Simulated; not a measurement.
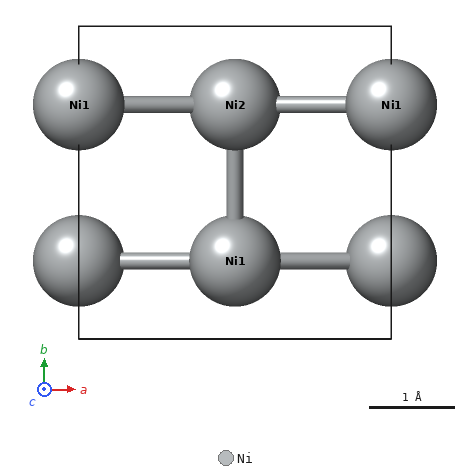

Fig. 1: The structure as given in the input (ball-and-stick view of the cell 2 times as large as that of the calculation, set on its symmetry axes, along the c axis; atoms are numbered from 1 in the order of the input). An atom can appear more than once, as a periodic image.

## Run report: Ni, geometry relaxation (part 1 of 2)

The run: geometry relaxation of Ni (I4₁/amd, 2 atoms in the cell). Method and program: DFT, LDA, PAW with the program's default frozen-core files, scalar-relativistic, spin-polarised.

The structure was built on a prototype by a generator; it need not be a known phase. Its volume is 0.70 times that of the source entry. It belongs to a series of runs on one base structure; here: beta_tin relaxed under pressure, PAW files. Figures and captions count atoms from 1; the log counts them from 0 in places.

The program's output
```
Engine: dft, aarch64-unknown-linux-gnu
Pseudopotentials: kind: paw
Pseudopotential: Ni, paw, valence charge 18, recommended cutoff 420 eV (normal), Ni.paw
Functional definition: SPW92
  exchange = slater_x
  correlation = pw_c
Crystal: 2 atoms, lattice volume = 13.975 Å³
Basis set: ecut = 420 eV, 263 PW (Γ)
Bands: 23, of which v1, the nominal top of the filled ones, is band 18 counted from 1 (17 counted from 0)
Symmetry: 16 space group operations
Space group: I41/amd (ITA 141), of the structure as read, at distance tolerance 2.4e-5 Å
Magnetic group: BNS 141.551 (UNI 1211), of the structure as read, at distance tolerance 2.4e-5 Å
k-points: 726 of 9261
Non-local potential: Ni, projectors of the file, l = 0: 3, l = 1: 2, l = 2: 3, l = 3: 1
PAW form: soft (Blöchl's): semilocal exchange-correlation on the pseudo side does not see the compensation charge
PAW frozen core: Ni, regenerated for the run's functional, and the local potential with it (the file was generated under x = pbe(κ = 0.804, μ = 0.2195149727645171), c = pbe(β = 0.06672455060314922))
PAW one-centre angular grid: Ni, 590 points (default); XC on 64 Gauss nodes
Initial density: superposition of atomic densities (chi_scale 0.1, normalization cell)
Starting moments: Σ|m| = 2 μB on 2 of 2 sites
Initial wavefunctions: pseudopotential atomic-orbital guess
Functional: x = slater, c = lda
SCF iter   1: F=—  HF=-11531.883109 eV  |F-HF|=—  |Δ(HF+E_count)|=         —  Δρ=1.20e-1 (↑1.20e-1 ↓7.47e-2)  dr2=2.55e0  dr2_m=1.34e-1  M=1.427 μB ∫|m|=1.436 μB  β_m=0.30  ethr=3.10e-3  ⟨swp⟩=5.3  Hψ=128609  notcnv=0
Mixer restart at iter 1: flushing history
preconditioner: auto → none  [metal: Δε(μ)=0.000 eV  Ē_g=13.400 eV  σ=0.100 eV  W_gap=0.00  n_scr=4 (ndim 8)  ℏωp=44.4 eV  f_vac=0.000  D(μ)=2.18/eV (n_scr^D=36)  sad-step TF]
SCF iter   2: F=—  HF=-11534.064738 eV  |F-HF|=—  |Δ(HF+E_count)|=    2.18e0  Δρ=3.81e-2 (↑3.73e-2 ↓3.81e-2)  dr2=3.73e-2  dr2_m=1.44e-1  M=1.297 μB ∫|m|=1.310 μB  β_m=0.32  ethr=3.10e-3  ⟨swp⟩=3.1  Hψ=63778  notcnv=0  defer=49
SCF iter   3: F=—  HF=-11533.037859 eV  |F-HF|=—  |Δ(HF+E_count)|=         —  Δρ=1.75e-1 (↑1.75e-1 ↓1.17e-1)  dr2=3.76e-1  dr2_m=2.67e0  M=0.142 μB ∫|m|=0.155 μB  β_m=1.00  ethr=1.04e-4  ⟨swp⟩=2.0  Hψ=57654  notcnv=0  defer=49
Mixer restart at iter 3: flushing history
SCF iter   4: F=—  HF=-11543.016518 eV  |F-HF|=—  |Δ(HF+E_count)|=    9.98e0  Δρ=1.78e-1 (↑1.53e-1 ↓1.78e-1)  dr2=7.69e0  dr2_m=2.12e-2  M=0.038 μB ∫|m|=0.044 μB  β_m=0.32  ethr=1.39e-4  ⟨swp⟩=3.9  Hψ=96770  notcnv=0  defer=49
SCF iter   5: F=—  HF=-11541.103902 eV  |F-HF|=—  |Δ(HF+E_count)|=    1.91e0  Δρ=3.84e-2 (↑3.84e-2 ↓1.94e-2)  dr2=1.73e-1  dr2_m=1.34e-2  M=0.027 μB ∫|m|=0.032 μB  β_m=0.30  ethr=1.39e-4  ⟨swp⟩=4.3  Hψ=116931  notcnv=0  defer=261
SCF iter   6: F=—  HF=-11541.138347 eV  |F-HF|=—  |Δ(HF+E_count)|=   3.44e-2  Δρ=2.20e-2 (↑8.14e-3 ↓2.20e-2)  dr2=6.86e-2  dr2_m=8.95e-3  M=0.021 μB ∫|m|=0.025 μB  β_m=0.60  ethr=1.39e-4  ⟨swp⟩=2.8  Hψ=80743  notcnv=0  defer=120
SCF iter   7: F=—  HF=-11541.376715 eV  |F-HF|=—  |Δ(HF+E_count)|=   2.38e-1  Δρ=4.66e-3 (↑1.30e-3 ↓4.66e-3)  dr2=2.31e-3  dr2_m=5.69e-4  M=0.007 μB ∫|m|=0.008 μB  β_m=0.79  ethr=1.39e-4  ⟨swp⟩=2.1  Hψ=53594  notcnv=0  defer=120
SCF iter   8: F=—  HF=-11541.396027 eV  |F-HF|=—  |Δ(HF+E_count)|=   1.93e-2  Δρ=1.89e-3 (↑6.89e-4 ↓1.89e-3)  dr2=5.04e-4  dr2_m=5.51e-5  M=0.002 μB ∫|m|=0.002 μB  β_m=0.90  ethr=6.42e-6  ⟨swp⟩=2.2  Hψ=45943  notcnv=0  defer=120
SCF iter   9: F=—  HF=-11541.397107 eV  |F-HF|=—  |Δ(HF+E_count)|=   1.08e-3  Δρ=1.22e-4 (↑1.22e-4 ↓6.74e-5)  dr2=1.48e-6  dr2_m=2.19e-7  M=0.000 μB ∫|m|=0.000 μB  β_m=0.85  ethr=1.40e-6  ⟨swp⟩=2.0  Hψ=47433  notcnv=0  defer=120
SCF iter  10: F=—  HF=-11541.397105 eV  |F-HF|=—  |Δ(HF+E_count)|=   1.31e-6  Δρ=8.50e-5 (↑8.50e-5 ↓8.09e-5)  dr2=1.93e-6  dr2_m=5.74e-10  M=0.000 μB ∫|m|=0.000 μB  β_m=0.74  ethr=4.12e-9  ⟨swp⟩=2.3  Hψ=59598  notcnv=0  defer=120
SCF iter  11: F=—  HF=-11541.397106 eV  |F-HF|=—  |Δ(HF+E_count)|=   4.20e-7  Δρ=2.63e-5 (↑2.63e-5 ↓2.56e-5)  dr2=1.88e-7  dr2_m=1.97e-11  M=0.000 μB ∫|m|=0.000 μB  β_m=0.87  ethr=4.12e-9  ⟨swp⟩=2.3  Hψ=45814  notcnv=0  defer=120
SCF iter  12: F=—  HF=-11541.397106 eV  |F-HF|=—  |Δ(HF+E_count)|=   3.50e-7  Δρ=7.47e-6 (↑7.47e-6 ↓6.81e-6)  dr2=1.48e-8  dr2_m=1.56e-11  M=0.000 μB ∫|m|=0.000 μB  β_m=0.91  ethr=5.23e-10  ⟨swp⟩=2.0  Hψ=45721  notcnv=0  defer=120
iter 13 did not close the SCF: its close was put off until two iterations running show no level that it waits for move by more than its bar (scf_convergence_deferred on its scf_iter line)
SCF iter  13: F=-11541.397106 eV  HF=-11541.397106 eV  |F-HF|=5.46e-12  |Δ(HF+E_count)|=   1.09e-8  Δρ=2.50e-7 (↑1.88e-7 ↓2.50e-7)  dr2=1.45e-11  dr2_m=1.76e-13  M=-0.000 μB ∫|m|=0.000 μB  β_m=0.96  ethr=4.12e-11  ⟨swp⟩=3.7  Hψ=140454  notcnv=0
iter 14 did not close the SCF: its close was put off until two iterations running show no level that it waits for move by more than its bar (scf_convergence_deferred on its scf_iter line)
SCF iter  14: F=-11541.397106 eV  HF=-11541.397106 eV  |F-HF|=1.82e-12  |Δ(HF+E_count)|=  1.82e-12  Δρ=4.93e-8 (↑4.93e-8 ↓4.16e-8)  dr2=4.03e-13  dr2_m=3.77e-15  M=-0.000 μB ∫|m|=0.000 μB  β_m=0.90  ethr=1.00e-12  ⟨swp⟩=1.0  Hψ=72734  notcnv=0
SCF iter  15: F=-11541.397106 eV  HF=-11541.397106 eV  |F-HF|=1.82e-12  |Δ(HF+E_count)|=  1.82e-12  Δρ=1.20e-8 (↑1.20e-8 ↓9.45e-9)  dr2=2.93e-14  dr2_m=3.13e-16  M=0.000 μB ∫|m|=0.000 μB  ethr=1.00e-12  ⟨swp⟩=1.0  Hψ=72600  notcnv=0
the search or the solves at the SCF's close seem to have found levels that the self-consistency loop had missed (the run counts 1). By its estimate they hold under 1e-12 electrons; where the run keeps them, the occupations were computed again with them
WARN: the starting moments were not kept: the SCF closed with an absolute magnetisation of 1.6e-8 μB, where they sum to 2 μB in size (2 sites). That is at most 0.1 of that sum. Measured as dr2_m measures the in/out step, that magnetisation stands 3.8e-16 eV from none, at or under the dr2_threshold of 1.0e-7 eV: it is no larger than a step whose dr2_m would equal this threshold. The system may hold no moment; this SCF shows only that its start led to no more than that. To try another start: raise the starting moments (crystal.atoms[].spin, magnetization.per_species, magnetization.initial_magnetization, or on a non-collinear deck that types none of these the spinor_matrix: blocks that start its atoms; where the total moment is fixed, keep their sum and leave initial_magnetization as it is; typed ones take the place of any that the run laid by itself, positive ones on a crystal's lanthanoids without a Hubbard term where scf.initial_density.shell_occupations: [] is typed) or, if the notice of its spin-set hold's release reads "site moments contracting" or "site moments show no strong build", lengthen the hold (scf.mixing.spin_hold: { on: { confirm: 4 } }). Each may lead to a state that holds a moment. A second SCF, from the converged charge density, with the starting moments and any scf.initial_density.shell_occupations laid on it anew, would have followed, and was not run: the deck does not ask for one (magnetization.retry_lost_moments is false, the default). To let it run, set magnetization.retry_lost_moments: true and run the deck again, where that key's refused combinations let it; where memory then withholds it, that run's warning says so.
SCF 1 converged in 15 iterations: F = -11541.397106 eV  dr2 = 2.93e-14
  greatest PAW one-centre occupation: 1.004 electrons in one spin orbital (limit 2), on the Ni atom at site 1 (counted from 0), in its partial waves of l = 1
relax step   1: F+E_penalty+E_count = -11541.39710626 eV  Δ(F+E_penalty+E_count) = +0.000e0 eV  max|allowed force component| = 8.327e-17 eV/Å  Δτ_max = 0.0000 Å  P = +271.946 GPa  Ω = 13.975 Å³  (15 SCF iters, dr2 threshold 1.00e-7 eV, accepted)
Crystal: 2 atoms, lattice volume = 14.509 Å³
Basis set: ecut = 420 eV, 287 PW (Γ)
Initial density: handed on by an earlier stage of this run
Starting moments: Σ|m| = 2 μB on 2 of 2 sites; this step starts from the density that it was given
Initial wavefunctions: those handed on with the density
iter 1 solved again at ethr=1.44e-5 eV; its pass at ethr=3.10e-3 eV (dr2=5.18e-3 eV) is discarded
SCF iter   1: F=—  HF=-11542.199361 eV  |F-HF|=—  |Δ(HF+E_count)|=         —  Δρ=6.71e-3 (↑6.71e-3 ↓3.20e-3)  dr2=5.19e-3  dr2_m=1.72e-3  M=-0.014 μB ∫|m|=0.014 μB  β_m=0.30  ethr=1.44e-5  ⟨swp⟩=1.4  Hψ=185641  notcnv=0
preconditioner: auto → none  [metal: Δε(μ)=0.001 eV  Ē_g=14.182 eV  σ=0.100 eV  W_gap=0.00  n_scr=4 (ndim 8)  ℏωp=43.6 eV  f_vac=0.000  D(μ)=2.01/eV (n_scr^D=36)]
SCF iter   2: F=—  HF=-11542.212467 eV  |F-HF|=—  |Δ(HF+E_count)|=   1.31e-2  Δρ=3.72e-3 (↑2.94e-3 ↓3.72e-3)  dr2=6.60e-4  dr2_m=9.63e-4  M=-0.011 μB ∫|m|=0.011 μB  β_m=0.30  ethr=1.44e-5  ⟨swp⟩=2.2  Hψ=45391  notcnv=0
SCF iter   3: F=—  HF=-11542.220959 eV  |F-HF|=—  |Δ(HF+E_count)|=   8.49e-3  Δρ=2.42e-3 (↑2.14e-3 ↓2.42e-3)  dr2=1.16e-4  dr2_m=5.77e-4  M=-0.008 μB ∫|m|=0.008 μB  β_m=0.54  ethr=1.83e-6  ⟨swp⟩=2.3  Hψ=57243  notcnv=0
SCF iter   4: F=—  HF=-11542.234390 eV  |F-HF|=—  |Δ(HF+E_count)|=   1.34e-2  Δρ=2.12e-3 (↑1.18e-3 ↓2.12e-3)  dr2=7.60e-4  dr2_m=5.94e-5  M=-0.003 μB ∫|m|=0.003 μB  β_m=0.77  ethr=3.23e-7  ⟨swp⟩=2.0  Hψ=60257  notcnv=0
SCF iter   5: F=—  HF=-11542.235997 eV  |F-HF|=—  |Δ(HF+E_count)|=   1.61e-3  Δρ=6.53e-5 (↑1.87e-5 ↓6.53e-5)  dr2=3.40e-7  dr2_m=1.43e-7  M=-0.000 μB ∫|m|=0.000 μB  β_m=0.88  ethr=3.23e-7  ⟨swp⟩=2.3  Hψ=60845  notcnv=0
SCF iter   6: F=—  HF=-11542.235997 eV  |F-HF|=—  |Δ(HF+E_count)|=   9.50e-8  Δρ=3.76e-5 (↑3.76e-5 ↓4.65e-6)  dr2=1.12e-7  dr2_m=4.37e-8  M=-0.000 μB ∫|m|=0.000 μB  β_m=0.94  ethr=9.45e-10  ⟨swp⟩=2.4  Hψ=62097  notcnv=0
iter 7 did not close the SCF: its close was put off for a magnetic moment that had not settled (scf_convergence_deferred on its scf_iter line)
SCF iter   7: F=-11542.235997 eV  HF=-11542.235997 eV  |F-HF|=8.07e-8  |Δ(HF+E_count)|=   7.35e-9  Δρ=1.85e-5 (↑1.70e-5 ↓1.85e-5)  dr2=1.02e-7  dr2_m=1.45e-10  M=0.000 μB ∫|m|=0.000 μB  β_m=0.86  ethr=3.12e-10  ⟨swp⟩=3.4  Hψ=121299  notcnv=0
iter 8 did not close the SCF: its close was put off for a magnetic moment that had not settled (scf_convergence_deferred on its scf_iter line)
SCF iter   8: F=-11542.235997 eV  HF=-11542.235997 eV  |F-HF|=3.46e-11  |Δ(HF+E_count)|=   2.33e-8  Δρ=1.19e-6 (↑1.19e-6 ↓1.16e-6)  dr2=6.03e-11  dr2_m=1.28e-10  M=0.000 μB ∫|m|=0.000 μB  β_m=0.85  ethr=2.83e-10  ⟨swp⟩=2.7  Hψ=116757  notcnv=0
SCF iter   9: F=-11542.235997 eV  HF=-11542.235997 eV  |F-HF|=8.19e-11  |Δ(HF+E_count)|=  2.36e-11  Δρ=7.59e-7 (↑7.59e-7 ↓4.87e-7)  dr2=1.13e-10  dr2_m=3.16e-12  M=0.000 μB ∫|m|=0.000 μB  ethr=1.00e-12  ⟨swp⟩=1.0  Hψ=79705  notcnv=0
the starting moments were not kept: the SCF closed with an absolute magnetisation of 2.0e-6 μB, where they sum to 2 μB in size (2 sites). That is at most 0.1 of that sum. Measured as dr2_m measures the in/out step, that magnetisation stands 6.2e-12 eV from none, at or under the dr2_threshold of 2.0e-7 eV: it is no larger than a step whose dr2_m would equal this threshold.
SCF 2 converged in 9 iterations: F = -11542.235997 eV  dr2 = 1.13e-10
  greatest PAW one-centre occupation: 1.003 electrons in one spin orbital (limit 2), on the Ni atom at site 1 (counted from 0), in its partial waves of l = 1
relax step   2: F+E_penalty+E_count = -11542.23599676 eV  Δ(F+E_penalty+E_count) = -8.389e-1 eV  max|allowed force component| = 1.388e-17 eV/Å  Δτ_max = 0.0000 Å  P = +228.113 GPa  Ω = 14.509 Å³  energy of the carried Pulay correction = -1.716e-3 eV  (9 SCF iters, dr2 threshold 2.00e-7 eV, accepted)
Crystal: 2 atoms, lattice volume = 14.489 Å³
iter 1 solved again at ethr=1.36e-7 eV; its pass at ethr=3.10e-3 eV (dr2=4.91e-5 eV) is discarded
SCF iter   1: F=—  HF=-11542.208121 eV  |F-HF|=—  |Δ(HF+E_count)|=         —  Δρ=6.12e-4 (↑6.12e-4 ↓3.57e-4)  dr2=4.09e-5  dr2_m=1.23e-5  M=0.000 μB ∫|m|=0.001 μB  β_m=0.65  ethr=1.36e-7  ⟨swp⟩=3.2  Hψ=178242  notcnv=0
preconditioner: auto → none  [metal: Δε(μ)=0.000 eV  Ē_g=14.112 eV  σ=0.100 eV  W_gap=0.00  n_scr=0 (ndim 8)  ℏωp=43.6 eV  f_vac=0.000  D(μ)=2.03/eV (n_scr^D=36)]
SCF iter   2: F=—  HF=-11542.208193 eV  |F-HF|=—  |Δ(HF+E_count)|=   7.26e-5  Δρ=6.04e-4 (↑5.25e-4 ↓6.04e-4)  dr2=8.54e-5  dr2_m=1.93e-6  M=0.000 μB ∫|m|=0.000 μB  β_m=0.33  ethr=1.14e-7  ⟨swp⟩=2.4  Hψ=59497  notcnv=0
SCF iter   3: F=—  HF=-11542.208152 eV  |F-HF|=—  |Δ(HF+E_count)|=   4.11e-5  Δρ=1.91e-4 (↑1.91e-4 ↓1.46e-4)  dr2=1.20e-6  dr2_m=2.95e-6  M=0.000 μB ∫|m|=0.000 μB  β_m=0.47  ethr=1.14e-7  ⟨swp⟩=2.2  Hψ=52734  notcnv=0
SCF iter   4: F=—  HF=-11542.208183 eV  |F-HF|=—  |Δ(HF+E_count)|=   3.10e-5  Δρ=9.81e-5 (↑5.67e-5 ↓9.81e-5)  dr2=1.57e-6  dr2_m=1.78e-7  M=0.000 μB ∫|m|=0.000 μB  β_m=0.73  ethr=3.35e-9  ⟨swp⟩=2.1  Hψ=59047  notcnv=0
SCF iter   5: F=—  HF=-11542.208196 eV  |F-HF|=—  |Δ(HF+E_count)|=   1.25e-5  Δρ=4.37e-5 (↑4.01e-5 ↓4.37e-5)  dr2=4.93e-7  dr2_m=5.12e-10  M=0.000 μB ∫|m|=0.000 μB  β_m=0.78  ethr=3.35e-9  ⟨swp⟩=2.0  Hψ=48196  notcnv=0
SCF iter   6: F=—  HF=-11542.208196 eV  |F-HF|=—  |Δ(HF+E_count)|=   7.00e-7  Δρ=1.16e-5 (↑1.15e-5 ↓1.16e-5)  dr2=4.08e-8  dr2_m=2.37e-11  M=-0.000 μB ∫|m|=0.000 μB  β_m=0.89  ethr=1.37e-9  ⟨swp⟩=2.1  Hψ=48039  notcnv=0
SCF iter   7: F=-11542.208197 eV  HF=-11542.208197 eV  |F-HF|=4.42e-10  |Δ(HF+E_count)|=   1.50e-7  Δρ=1.53e-6 (↑1.53e-6 ↓1.28e-6)  dr2=7.43e-10  dr2_m=4.12e-12  M=-0.000 μB ∫|m|=0.000 μB  ethr=1.13e-10  ⟨swp⟩=2.9  Hψ=128964  notcnv=0
the starting moments were not kept: the SCF closed with an absolute magnetisation of 2.3e-6 μB, where they sum to 2 μB in size (2 sites). That is at most 0.1 of that sum. Measured as dr2_m measures the in/out step, that magnetisation stands 7.9e-12 eV from none, at or under the dr2_threshold of 2.0e-7 eV: it is no larger than a step whose dr2_m would equal this threshold.
SCF 3 converged in 7 iterations: F = -11542.208197 eV  dr2 = 7.43e-10
relax step   3: F+E_penalty+E_count = -11542.20819665 eV  Δ(F+E_penalty+E_count) = +2.780e-2 eV  max|allowed force component| = 2.776e-17 eV/Å  Δτ_max = 0.0000 Å  P = +229.594 GPa  Ω = 14.489 Å³  energy of the carried Pulay correction = -1.661e-3 eV  (7 SCF iters, dr2 threshold 2.00e-7 eV, accepted)
Crystal: 2 atoms, lattice volume = 14.483 Å³
Basis set: ecut = 420 eV, 279 PW (Γ)
iter 1 solved again at ethr=1.55e-8 eV; its pass at ethr=3.10e-3 eV (dr2=5.58e-6 eV) is discarded
```

Cost: the run behind this (2 atoms in its input) took 1.8 min of wall time on 2 threads of Arm Neoverse V2, with a peak memory of 0.68 GiB. The command was `dft run input.yaml --threads 2 --pin off --max-ram 7168MiB --backend cpu --events-out ev --progress --plain --runs-dir out`. The host was shared, so the time is rough. The program was a development build.
